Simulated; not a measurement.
C$_{3}$H$_{11}$FSi$_{2}$: several calculations on one system

## 1. Relaxation

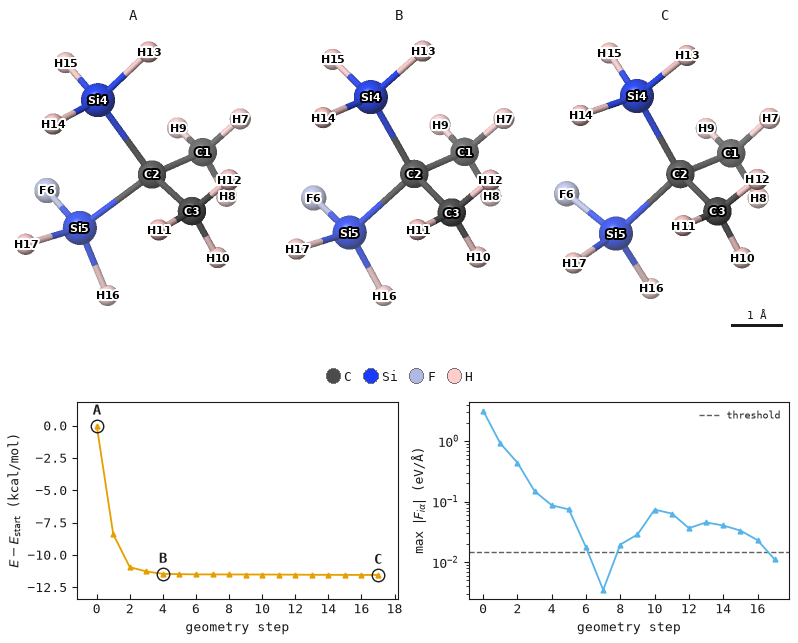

Frames of a relaxation of C$_{3}$H$_{11}$FSi$_{2}$, marked on the history of the run. Style: ball-and-stick. Shown at a tilt.

The run was meant to prepare an end point of a later path (torsion) calculation, from a guessed geometry; whether the relaxed structure still is that end point isn't judged here.

The calculation used an electronic-structure code, RKS r2SCAN/6-31G*.

Input file:
```yaml
crystal:
  periodic: [false, false, false]
  atoms:
    - { symbol: C, position_ang: [-1.5514, -0.4623, -0.1758] }
    - { symbol: C, position_ang: [-0.1112, -0.1277, 0.0896] }
    - { symbol: C, position_ang: [0.3298, -1.0254, 1.2419] }
    - { symbol: Si, position_ang: [1.0527, -0.342, -1.4776] }
    - { symbol: Si, position_ang: [0.2145, 1.7246, 0.4295] }
    - { symbol: F, position_ang: [-0.4565, 2.6136, -0.726] }
    - { symbol: H, position_ang: [-1.7268, -1.4671, -0.4544] }
    - { symbol: H, position_ang: [-2.1768, -0.1943, 0.69] }
    - { symbol: H, position_ang: [-1.9944, 0.2078, -0.9675] }
    - { symbol: H, position_ang: [-0.2171, -0.8326, 2.189] }
    - { symbol: H, position_ang: [1.4092, -0.8686, 1.5277] }
    - { symbol: H, position_ang: [0.2622, -2.0808, 1.0247] }
    - { symbol: H, position_ang: [0.846, -1.7504, -1.901] }
    - { symbol: H, position_ang: [2.3776, -0.0486, -1.1544] }
    - { symbol: H, position_ang: [0.4942, 0.459, -2.603] }
    - { symbol: H, position_ang: [-0.4426, 2.1215, 1.7462] }
    - { symbol: H, position_ang: [1.6715, 2.0728, 0.5613] }
basis:
  gaussian: { orbitals: "6-31G*" }
hamiltonian:
  xc: r2scan
relax:
  f_tol: 0.015
  max_steps: 40
output:
  orbitals: {}
```

Launched with:
```bash
dft run input.yaml --threads 2 --pin off --max-ram 3072MiB --backend cpu --events-out ev --progress --plain --runs-dir out
```

Describe the path.

Answer. The energy falls by 11.5 kcal/mol in 17 geometry steps. Largest force component: 3.2 eV/Å at the start, 0.011 eV/Å at the end. The forces were under the threshold at step 7 (counted from 0), but the run went on from there. The largest move after the best rigid fit is that of H17, 0.49 Å. Largest moves by element: H 0.49 Å, F 0.35 Å, Si 0.17 Å, C 0.14 Å. Some distances before and after: Si4–H14 1.395 → 1.492 Å, C2–Si4 1.964 → 1.896 Å, C1–C2 1.502 → 1.545 Å, C1–H7 1.057 → 1.100 Å. Among the angles between lasting bonds that change: Si4–C2–Si5 98.4° → 109.8°, H8–C1–H9 100.6° → 107.7°, H14–Si4–H15 114.7° → 108.9°. From step 0 to 4: H16 moves most (0.20 Å), energy −11.5 kcal/mol. From step 4 to 17: F6 moves most (0.39 Å), energy −0.08 kcal/mol.

## 2. Relaxation

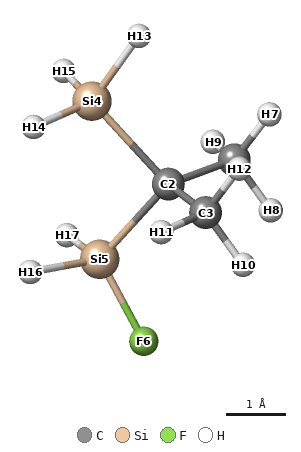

This is the input geometry for a relaxation of C$_{3}$H$_{11}$FSi$_{2}$. Style: ball-and-stick. Shown at a tilt.

The run was meant to prepare an end point of a later path (torsion) calculation, from a guessed geometry; whether the relaxed structure still is that end point isn't judged here.

Computed with an electronic-structure code, RKS r2SCAN/6-31G*.

The input:
```yaml
crystal:
  periodic: [false, false, false]
  atoms:
    - { symbol: C, position_ang: [-1.5514, -0.4623, -0.1758] }
    - { symbol: C, position_ang: [-0.1112, -0.1277, 0.0896] }
    - { symbol: C, position_ang: [0.3298, -1.0254, 1.2419] }
    - { symbol: Si, position_ang: [1.0527, -0.342, -1.4776] }
    - { symbol: Si, position_ang: [0.2145, 1.7246, 0.4295] }
    - { symbol: F, position_ang: [-0.4183, 2.13488, 1.84618] }
    - { symbol: H, position_ang: [-1.7268, -1.4671, -0.4544] }
    - { symbol: H, position_ang: [-2.1768, -0.1943, 0.69] }
    - { symbol: H, position_ang: [-1.9944, 0.2078, -0.9675] }
    - { symbol: H, position_ang: [-0.2171, -0.8326, 2.189] }
    - { symbol: H, position_ang: [1.4092, -0.8686, 1.5277] }
    - { symbol: H, position_ang: [0.2622, -2.0808, 1.0247] }
    - { symbol: H, position_ang: [0.846, -1.7504, -1.901] }
    - { symbol: H, position_ang: [2.3776, -0.0486, -1.1544] }
    - { symbol: H, position_ang: [0.4942, 0.459, -2.603] }
    - { symbol: H, position_ang: [1.71665, 1.96748, 0.51648] }
    - { symbol: H, position_ang: [-0.30127, 2.64112, -0.64541] }
basis:
  gaussian: { orbitals: "6-31G*" }
hamiltonian:
  xc: r2scan
relax:
  f_tol: 0.015
  max_steps: 40
```

Launched with:
```bash
dft run input.yaml --threads 2 --pin off --max-ram 3072MiB --backend cpu --events-out ev --progress --plain --runs-dir out
```

Question: Where does the relaxation end?

Answer: Over 7 accepted moves (8 points after the start) the energy falls by 46.0 kJ/mol. The largest force component goes from 3.1 to 0.012 eV/Å. The line search rejected the trial step at point 6 of the run, counted from 0. The atom that moves furthest after the best rigid fit is H16 (0.28 Å). By element the largest moves are H 0.28 Å, F 0.25 Å, Si 0.16 Å, C 0.14 Å. Near-neighbour distances that change, for instance: Si4–H14 1.395 → 1.491 Å, C2–Si4 1.964 → 1.894 Å, C1–C2 1.502 → 1.547 Å, C1–H7 1.057 → 1.100 Å. Bond angles that change, for instance: Si4–C2–Si5 98.4° → 109.8°, H8–C1–H9 100.6° → 107.6°, H14–Si4–H15 114.7° → 108.5°.

History of the run:

```
step  E − E(0), kJ/mol  largest force component, eV/Å      note
   0              0.00                         3.0882          
   1            -36.73                         0.9878          
   2            -44.39                         0.3932          
   3            -45.53                         0.0948          
   4            -45.84                         0.0608          
   5            -45.98                         0.0392          
   6            -45.71                         0.2139  rejected
   7            -46.00                         0.0184          
   8            -46.01                         0.0125
```

Final geometry:

```xyz
17

C    -1.5439   -0.3453   -0.2134
C    -0.0452   -0.0733    0.0576
C     0.4487   -0.9591    1.2261
Si    0.9586   -0.4717   -1.4981
Si    0.1806    1.7278    0.5154
F    -0.6378    2.0148    1.8840
H    -1.7134   -1.4018   -0.4668
H    -2.1469   -0.1225    0.6785
H    -1.9332    0.2646   -1.0391
H    -0.1304   -0.7548    2.1378
H     1.5077   -0.7872    1.4592
H     0.3257   -2.0265    0.9922
H     0.7293   -1.8989   -1.8684
H     2.4176   -0.2712   -1.2636
H     0.5419    0.3875   -2.6443
H     1.6163    2.0362    0.7645
H    -0.3701    2.6165   -0.5454
```

The end point in the same view:

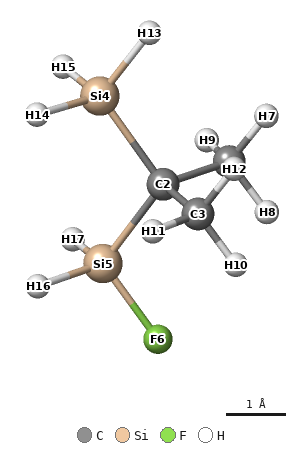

## 3. Path

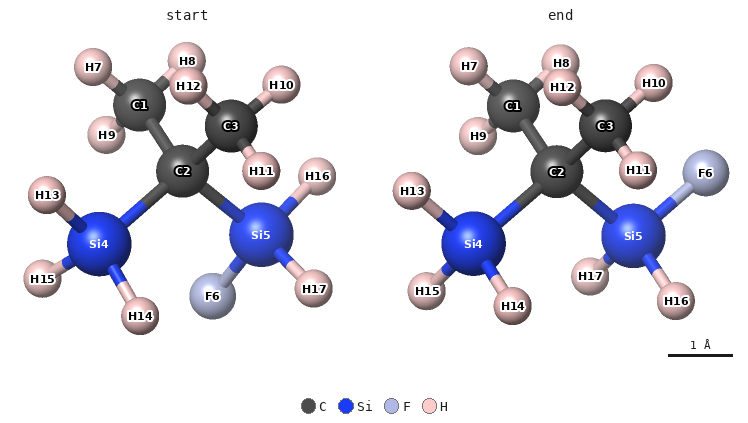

The two relaxed end points of a path for C$_{3}$H$_{11}$FSi$_{2}$. Style: ball-and-stick. Shown at a tilt.

These are results of RKS r2SCAN/6-31G* in the program, not measurements.

Set-up: 5 movable images; climbing image; force threshold 0.05 eV/Å; iteration limit 40.

Start:
```xyz
17

C    -1.5683   -0.3630   -0.1964
C    -0.0709   -0.0771    0.0564
C     0.4511   -0.9576    1.2157
Si    0.9224   -0.4405   -1.5165
Si    0.1645    1.7126    0.5575
F    -0.1216    2.6838   -0.7064
H    -1.7279   -1.4109   -0.4908
H    -2.1584   -0.1881    0.7154
H    -1.9821    0.2730   -0.9892
H    -0.0898   -0.7464    2.1513
H     1.5216   -0.8069    1.4083
H     0.2997   -2.0234    0.9929
H     0.9300   -1.9148   -1.7557
H     2.3333    0.0197   -1.3629
H     0.3227    0.2303   -2.7024
H    -0.8040    2.0584    1.6383
H     1.5585    1.9505    1.0247
```

End:
```xyz
17

C    -1.5387   -0.3360   -0.3304
C    -0.0623   -0.0683    0.0465
C     0.3369   -0.9354    1.2642
Si    1.0512   -0.5014   -1.4230
Si    0.1424    1.7395    0.4874
F    -0.7732    2.0567    1.7860
H    -1.6968   -1.3959   -0.5767
H    -2.2046   -0.0931    0.5101
H    -1.8611    0.2609   -1.1935
H    -0.3068   -0.7108    2.1265
H     1.3769   -0.7658    1.5722
H     0.2236   -2.0062    1.0408
H     0.8393   -1.9337   -1.7837
H     2.4903   -0.3056   -1.0842
H     0.7272    0.3391   -2.6121
H     1.5580    2.0437    0.8370
H    -0.3213    2.6119   -0.6271
```

Predict the minimum-energy path and its barrier.

The two ends have the same energy, and the highest point, image 3, lies 0.064 eV above the start. The motion is a rotation about the C2–Si5 bond by about 130°. No bond forms or breaks between the ends. Bond angles that change up to the highest image, for instance: C3–C2–Si5 107.5° → 109.8°, C2–Si5–H17 110.7° → 112.8°. The band converged in 7 iterations. The largest component of the band force went from 11 to 0.044 eV/Å. The climbing image converged on the top of the path. Its vibrational analysis gives one imaginary mode (59i cm⁻¹), as a transition state must have.

Energies of the converged images:

| image | path (Å) | E (eV) |
| --- | --- | --- |
| 0 | 0.00 | 0.000 |
| 1 | 0.97 | 0.005 |
| 2 | 1.95 | 0.038 |
| 3 | 2.92 | 0.064 |
| 4 | 3.82 | 0.044 |
| 5 | 4.72 | 0.009 |
| 6 | 5.62 | 0.000 |

The geometry at the top of the path:

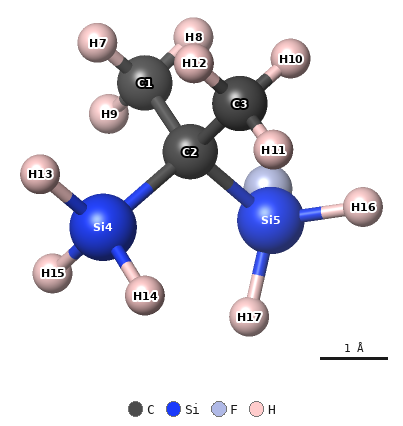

Cost: 5.2 min on 2 threads of Arm Neoverse V1 (shared host), peak memory 0.21 GiB.
